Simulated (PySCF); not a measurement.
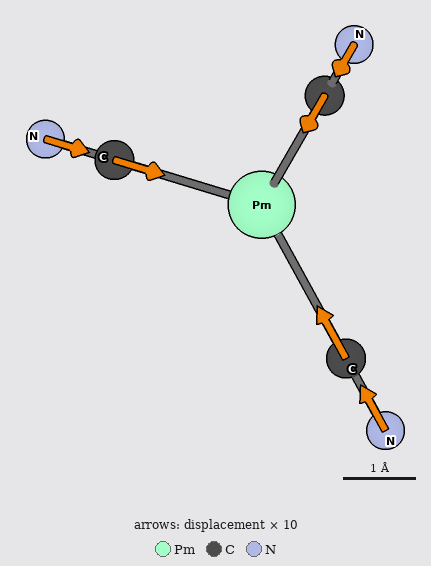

This is a relaxation of PmC₃N₃. The starting structure is drawn; orange arrows show the displacements, 10 times their true length. The two geometries are superimposed by the best rigid fit.

The picture is a ball-and-stick view, seen at a tilt.

Level of theory: RKS PBE, Pm lcecp-1-SVP with ECP50, C def2-SVP, N def2-SVP; non-relativistic Hamiltonian with scalar-relativistic core potentials; density fitting (PySCF). Set-up: symmetry kept (D3h).

### Describe the change and its energy.

The largest moves after the best rigid fit, 0.087 Å, are those of C atoms. Largest moves by element: C 0.087 Å, N 0.076 Å. Pm stays in place. Near-neighbour distances that change, for instance: C–Pm 2.499 → 2.411 Å, C–N 1.170 → 1.181 Å. After 4 geometry steps the energy has fallen by 0.131 eV. Largest force component: 2 eV/Å at the start, 0.0002 eV/Å at the end. Cost: 24 s on 2 threads of Arm Neoverse V1, on a shared host, peak memory 0.87 GiB.
